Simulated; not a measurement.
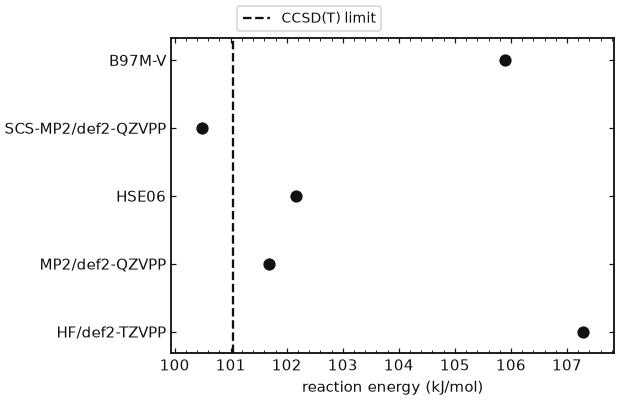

Electronic reaction energy of CH₅NSSi (S[SiH]1CN1) → CH₅NSSi (SC1N[SiH2]1) (SMILES in brackets) at several levels (functionals in def2-TZVPP unless a basis is named), isolated molecules at PBE0-D4 triple-zeta geometries, minima by their frequencies, no zero-point or thermal terms. The line is frozen-core CCSD(T) at the basis limit (MP2 extrapolated from triple and quadruple zeta, plus CCSD(T) less MP2 in a smaller set). No dispersion term is added to HSE06. The distance of SCS-MP2/def2-QZVPP and MP2/def2-QZVPP to the limit includes basis error.

Q: What do zero-point energy and temperature add?

A: Zero-point change −5.5 kJ/mol; at 298.15 K and 1 bar the CCSD(T) limit plus thermal terms gives an enthalpy of reaction of 94.7 and a free energy of 96.7 kJ/mol (harmonic PBE0-D4 modes, ideal gas).

Q: Which level comes closest to the line (CCSD(T) limit), and which misses most?

A: Closest SCS-MP2/def2-QZVPP (100.5 kJ/mol), against 101.0 kJ/mol; farthest HF/def2-TZVPP (107.3 kJ/mol).
